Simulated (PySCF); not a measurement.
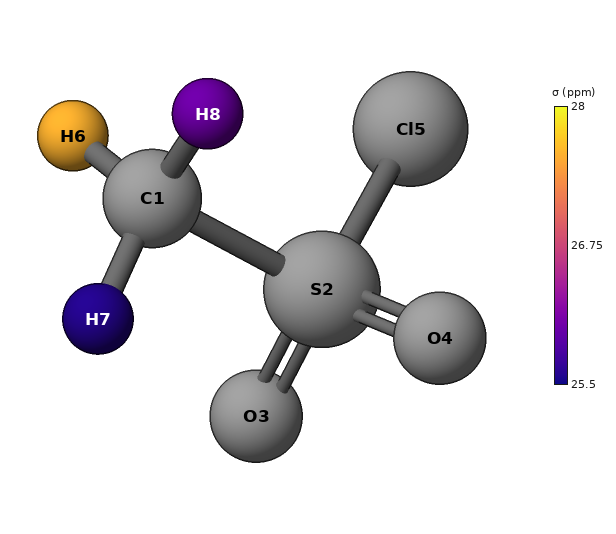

Atoms are coloured by their isotropic NMR shieldings (H only, the others grey). Geometry: a distorted geometry made from a computed GFN2-xTB structure, not a minimum. Method: GIAO PBE0/pcSseg-1 NMR shielding, non-relativistic, gas phase (PySCF 2.14.0).

List the isotropic NMR shieldings of the H atoms.

| atom | σ (ppm) |
| --- | --- |
| H6 | 27.57 |
| H7 | 25.60 |
| H8 | 26.03 |

Timing: the PBE0/pcSseg-1 NMR shielding run behind this (8 atoms in its input) took 14 s of wall time on one thread of Intel Xeon Platinum 8124M, with a peak memory of 0.49 GiB. The host was shared, so the time is rough.
